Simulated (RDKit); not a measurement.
# Single-point calculation of CH7B3

System: CH7B3, SMILES BBCB.
Method: UFF (RDKit 2026.09.1).

The geometry comes from this level: GFN2-xTB.

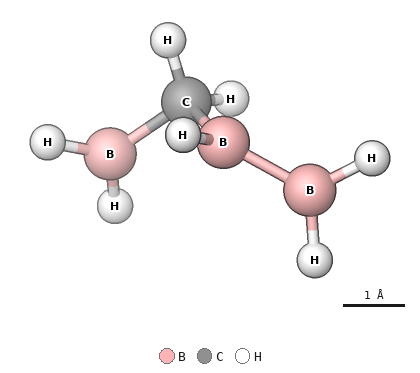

*The structure (ball-and-stick view, seen at a tilt).*

Bond lengths as drawn: B–B 1.62 Å, B–C 1.56 to 1.59 Å, B–H 1.17 to 1.18 Å and C–H 1.09 Å.

**Input file (ff.py)**
```python
# UFF energy with RDKit
import json
import numpy as np
from rdkit import Chem
from rdkit.Chem import AllChem
from rdkit.Chem import rdDetermineBonds

mol = Chem.MolFromXYZFile("mol.xyz")
rdDetermineBonds.DetermineBonds(mol, charge=0)
print("perceived SMILES:", Chem.MolToSmiles(Chem.RemoveHs(mol)))
symbols = [a.GetSymbol() for a in mol.GetAtoms()]
start = mol.GetConformer().GetPositions().copy()

ff = AllChem.UFFGetMoleculeForceField(mol)
e = ff.CalcEnergy()
g = np.array(ff.CalcGrad()).reshape(-1, 3)
print(f"UFF energy {e:.5f} kcal/mol, gradient norm {np.linalg.norm(g):.4f} kcal/mol/angstrom")
json.dump(dict(symbols=symbols, start=start.tolist(), energy=e, gradient=g.tolist()), open("results.json", "w"))
```

**File mol.xyz**
```
11

B     -1.257910     1.554200     0.216600
B      0.169490     0.787790     0.301720
C      0.275040    -0.792670     0.482380
B      0.836640    -1.339130    -0.867340
H     -1.821820     1.720610    -0.799580
H     -1.811360     1.989240     1.156280
H      1.202160     1.351360     0.234080
H      0.992480    -0.964090     1.285570
H     -0.681120    -1.234560     0.757700
H      1.987050    -1.316440    -1.082450
H      0.109370    -1.756310    -1.684970
```

Hardware: 1 thread of Arm Neoverse V1, 24 GiB of memory available, shared host.

Run as:
```bash
python ff.py
```

**Log**
```
perceived SMILES: BBCB
UFF energy 13.86110 kcal/mol, gradient norm 57.0322 kcal/mol/angstrom
```

**Key numbers**

- outcome: converged
- total energy: 0.022089 hartree
- largest force: 1.332 eV/Å
- peak memory: 0.074 GiB

The RDKit run behind this (11 atoms in its input) took 0.2 s (wall time) on one thread of Arm Neoverse V1. The machine was shared with other jobs, which can slow a run.
